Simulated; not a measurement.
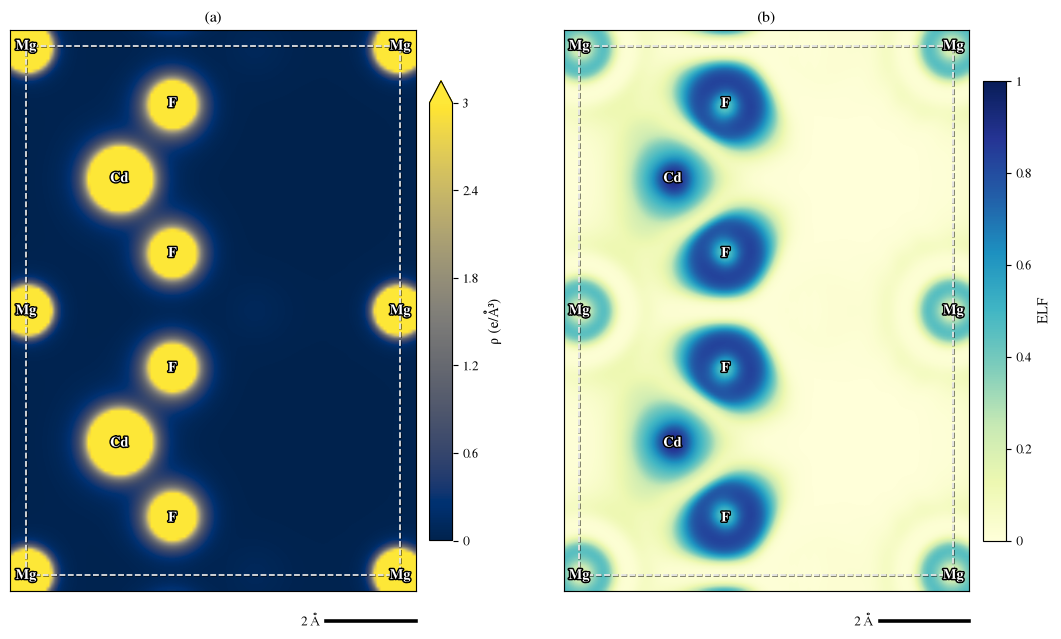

MgCdF$_{4}$. (a) valence pseudo-density; (b) electron localisation function on the (101) plane of the conventional cell.

Space group F-43m; a structure generated by program, which may or may not match a known phase.

All numbers below come from an electronic-structure code, DFT PBE, scalar-relativistic, plane waves, PAW.

Core electrons are frozen (PAW), and the valence fields are smoothed inside the atomic spheres.

The calculation's input:

```
crystal:
  lattice:
    - [0.0, 4.1798415309, 4.1798415309]
    - [4.1798415309, 0.0, 4.1798415309]
    - [4.1798415309, 4.1798415309, 0.0]
  atoms:
    - { symbol: Mg, position: [0.25, 0.25, 0.25] }
    - { symbol: Cd, position: [0.5, 0.5, 0.5] }
    - { symbol: F, position: [0.6415332937, 0.0754001189, 0.6415332937] }
    - { symbol: F, position: [0.6415332937, 0.6415332937, 0.6415332937] }
    - { symbol: F, position: [0.0754001189, 0.6415332937, 0.6415332937] }
    - { symbol: F, position: [0.6415332937, 0.6415332937, 0.0754001189] }
basis:
  ecutwfc: 420
kpoints:
  mp_grid: { grid: [8, 8, 8] }
  band_path:
    path:
      - [[0.0, 0.0, 0.0], [-0.5, -0.5, 0.0], [-0.375, -0.375, 0.25]]
      - [[-0.375, 0.0, 0.375], [0.0, 0.0, 0.0], [0.0, 0.0, 0.5], [-0.5, -0.25, 0.25], [-0.5, -0.5, 0.0]]
    npoints: 14
hamiltonian:
  xc: pbe
scf:
  occupations: { method: gaussian, width: 0.1 }
  n_extra_bands: 15
output:
  forces: true
  stress: true
  eigenvalues: true
  populations: true
  dos: { projected: true, de: 0.02, nscf_kmesh: { grid: [10, 10, 10] } }
  bader: true
  write_density: true
  write_potential: true
  elf: true
  volumetric_format: npy
```

Run with:

```sh
dft run input.yaml --threads 1 --pin off --max-ram 2560MiB --backend cpu --events-out ev --progress --plain --runs-dir out
```

Below, planes, directions and counts refer to the conventional cell (a = 8.36 Å, b = 8.36 Å, c = 8.36 Å, α = 90.00°, β = 90.00°, γ = 90.00°).

**What do the fields say about this system?**

- The plane passes through Mg, Cd and F nuclei.
- Cd–F (2.05 Å): ρ at the midpoint is about 0.65 e/Å³; the ELF peaks at about 0.75 in the valence shell of F, 0.6 Å from its nucleus, and drops to about 0.10 between the two atoms; no shared electron pair shows on this line.
- Mg–F (3.52 Å): ρ is about 0.03 e/Å³ halfway, with its minimum of 0.02 e/Å³ about 1.5 Å from Mg; the ELF is about 0.10 at the midpoint (no shared electron pair shows on this line).
- Mg–Cd (3.62 Å): ρ at the midpoint is about 0.04 e/Å³, with its minimum of 0.03 e/Å³ about 1.4 Å from Mg; the ELF is about 0.10 at the midpoint (no localised pair shows between them).
- The density dies away to nearly zero in the voids.
- The ELF also peaks beside F, away from the bonds: lone-pair regions.
- The features right at Cd lie inside the PAW spheres, where the map follows smoothed inner orbitals and isn't to be read closely.

**Does the calculation give a band gap?**

It is gapless in this calculation (a metal or semimetal).

Cost: the PBE single point behind this (6 atoms in its input) took 1.8 min on one thread of Arm Neoverse V1, with a peak memory of 0.57 GiB. The host was shared, and the program was a development build.
